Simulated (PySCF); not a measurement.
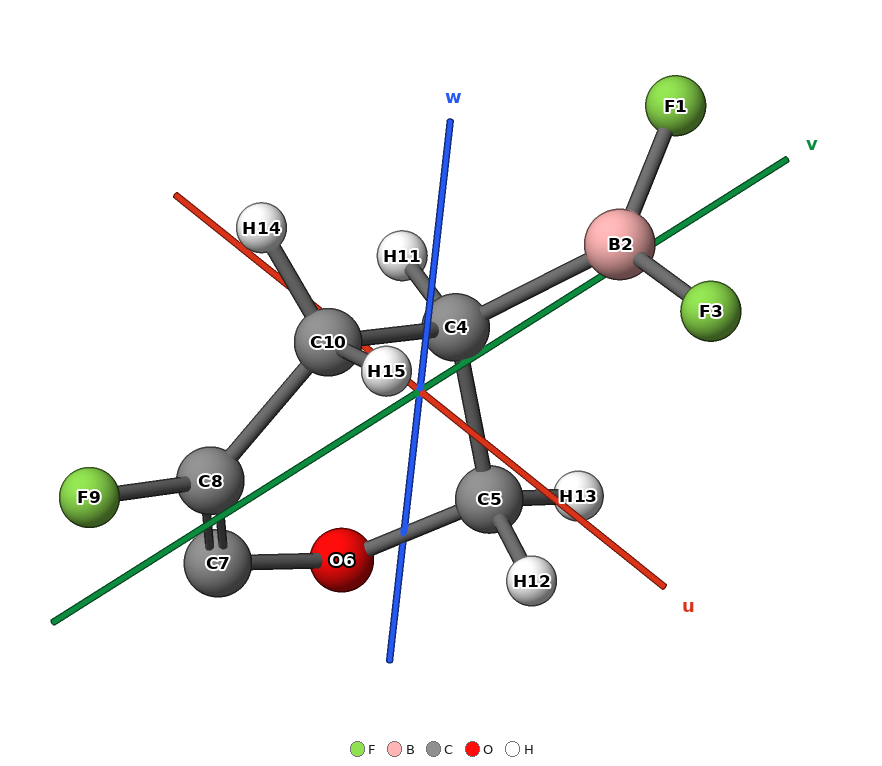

The lines u, v and w are the principal axes of the g tensor. Charge 0, doublet. The computed structure is the end point of a GFN2-xTB optimisation. No frequency run is at hand to confirm it as a minimum. Properties computed with UKS B3LYP, pcH-1 on B C F H O, non-relativistic, mean-field spin-orbit, GIAO (PySCF 2.14.0).

### Along which axis does g lie farthest from the free-electron value?

Along u: the shift is 1131 ppm.

Give the principal values and shifts.

| axis | g | shift (ppm) |
| --- | --- | --- |
| u | 2.00345 | 1131 |
| v | 2.00244 | 117 |
| w | 2.00210 | −221 |

The geometry is semi-empirical. Around B such bond lengths and angles can be off by a tenth of an ångström or more and by several degrees, and values that hang on the shape move with them.

Time and hardware: the PySCF run behind this (15 atoms in its input) needed 2 min of wall time on one thread of Arm Neoverse V2, with a peak memory of 0.97 GiB. The host was shared with other jobs.
